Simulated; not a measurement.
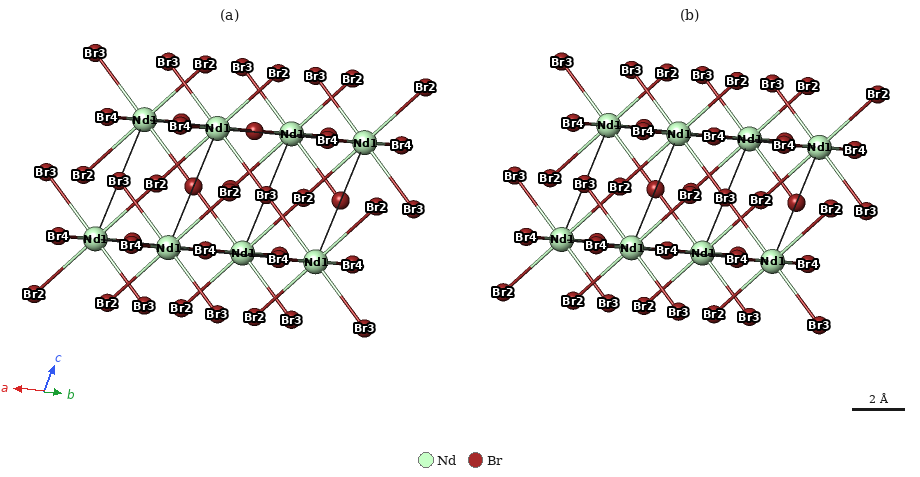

The structure of crystalline NdBr₃ (a generated structure, set up in Im-3m) (coarse preliminary run) before (left) and after (right) a relaxation, at one scale.

The picture is a ball-and-stick view of the cell of the calculation, seen from a free direction.

The calculation used an electronic-structure code, DFT PBE, scalar-relativistic, plane waves, PAW; 4f electrons in the core of a trivalent norm-conserving potential. Set-up: plane-wave cutoff 660 eV; k-point mesh 4 × 4 × 4; occupations gaussian; smearing width 0.1 eV; no spin polarisation; cell and atoms relaxed; force threshold 0.04 eV/Å; at most 70 steps.

**Summarise the run.**

Over 1 accepted move (2 points after the start) the energy falls by 65.7 meV per atom. All forces vanish by symmetry, so only the cell relaxes. The pressure goes from −3.82 to −0.26 GPa. At 1 point the geometry stayed and the basis and grid were re-selected for the new cell (energy shift of 0.1 meV per atom at most each time). The atoms keep their places relative to the cell (all moves are under 0.005 Å). The volume changes by −12.3 %, with a = b = c 5.800 → 5.551 Å (−4.3 %). Among the contacts that change: Nd1–Br2 3.349 → 3.205 Å. The space group stays Im-3m (No. 229). The run took 8.5 s on 1 thread of Arm Neoverse V1 (shared host), peak memory 0.41 GiB.
